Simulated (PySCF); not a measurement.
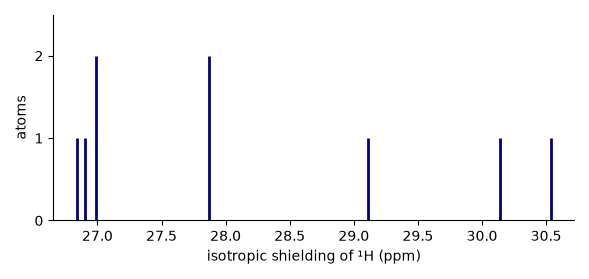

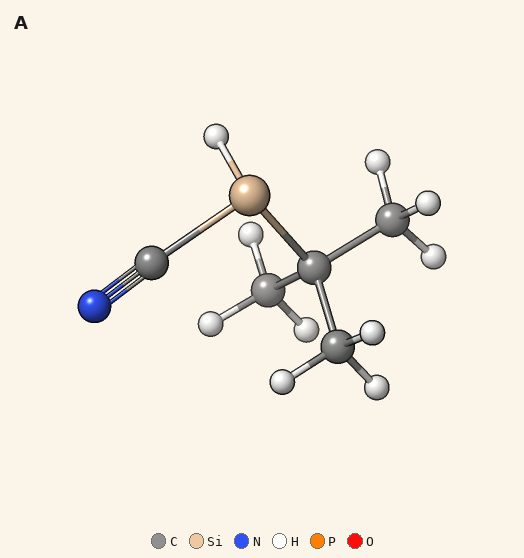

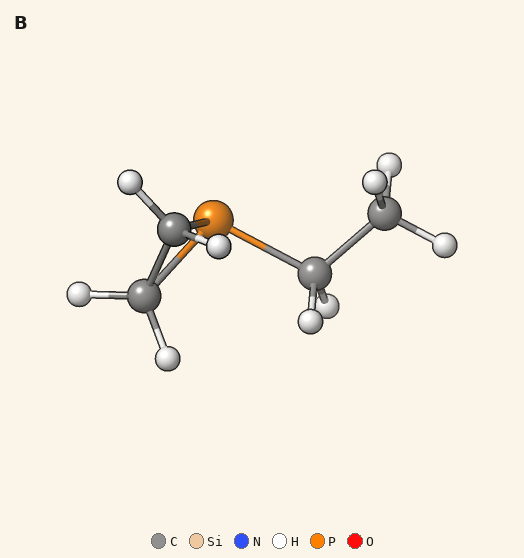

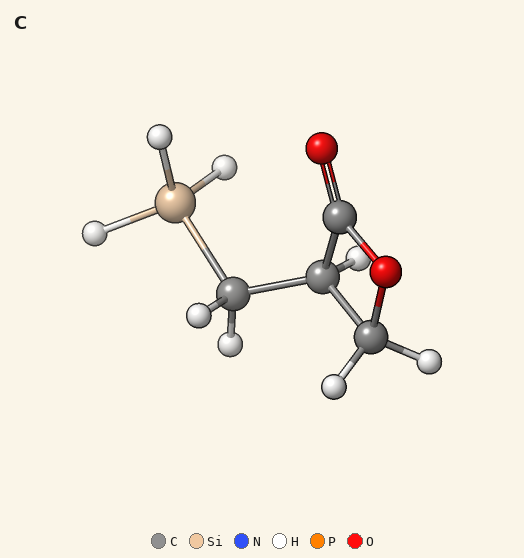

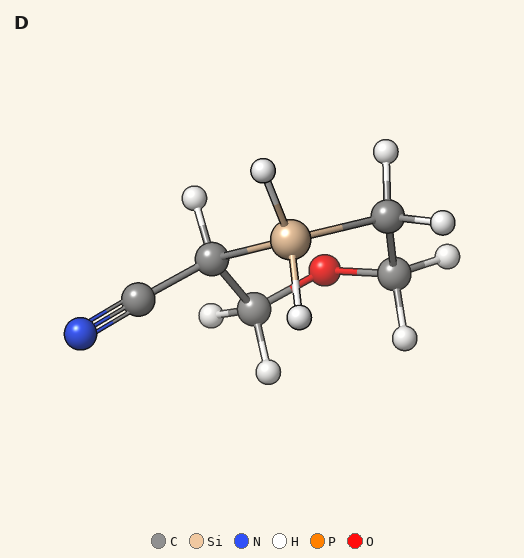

The sticks are computed shieldings of one of the molecules, for one fixed geometry (PBE0-D3(BJ)/def2-SVP) without averaging over rotations. Low shielding means a high chemical shift. Method: GIAO PBE0/pcSseg-1 NMR shielding, non-relativistic, IEF-PCM chloroform (PySCF 2.14.0).

Question: Match the spectrum to a structure.

Answer: D, `N#C[C@@H]1COCC[SiH2]1`. Its 9 H atoms give lines at 26.84, 26.90, 26.99 (2 atoms), 27.87 (2 atoms), 29.11, 30.14, 30.54 ppm.

Cost: 4 timed runs behind this (PBE0/pcSseg-1 NMR shielding; inputs of 14 to 17 atoms) took 13 to 83 s of wall time each, on one thread of various Intel Xeon processors. The hosts were shared with other jobs.
